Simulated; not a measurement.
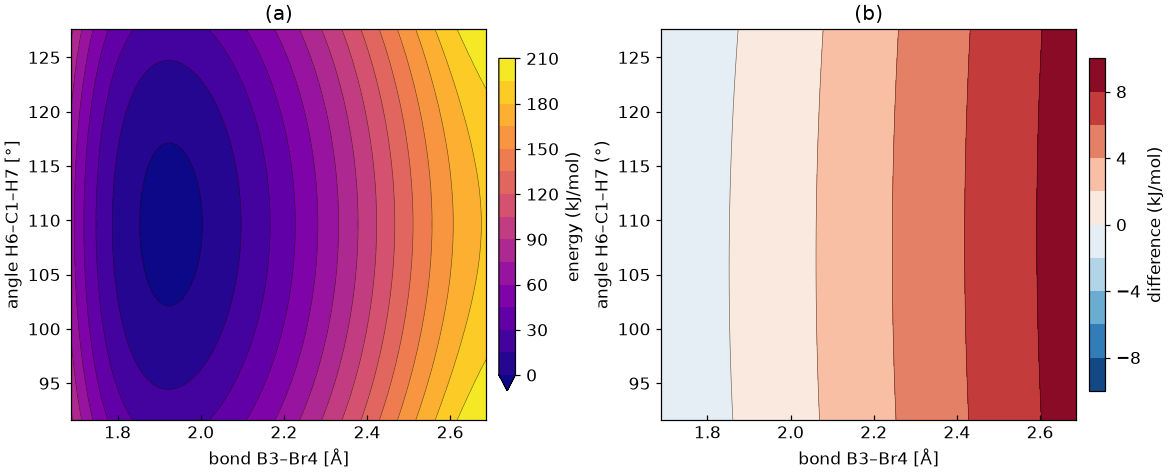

CH₄BBrO, SMILES COBBr. Two internal coordinates are moved rigidly from the geometry relaxed at PBE0-D4/def2-TZVP, all others fixed. Coordinates scanned: (1) bond B3–Br4; (2) angle H6–C1–H7. The scan uses a 5 × 5 grid. All energies are given in kJ/mol relative to each map's own lowest point. Theory: RKS r2SCAN-D4/def2-TZVPP.

Panel (a): unnamed code, RKS r2SCAN-D4/def2-TZVPP. Panel (b): the map at the program, RKS PBE0-D4/def2-TZVPP less the map of (a), each from its own lowest point.

How does the change of method alter the landscape?

The difference runs from −1.4 kJ/mol at bond B3–Br4 = 1.689 Å, angle H6–C1–H7 = 127.6° to 9 kJ/mol at bond B3–Br4 = 2.687 Å, angle H6–C1–H7 = 109.6°. The interpolated minimum moves from 1.9271 to 1.9222 Å in bond B3–Br4 and 109.62 to 109.64° in angle H6–C1–H7.

Wall times with 8 atoms in the input: PBE0-D4/def2-TZVPP (25 runs), 1.4 to 3 s each; r2SCAN-D4/def2-TZVPP (25 runs), 1.9 to 3.9 s each. They ran on 4 threads (processor not recorded). The times give a sense of scale, and aren't a controlled comparison. The program was a development build.
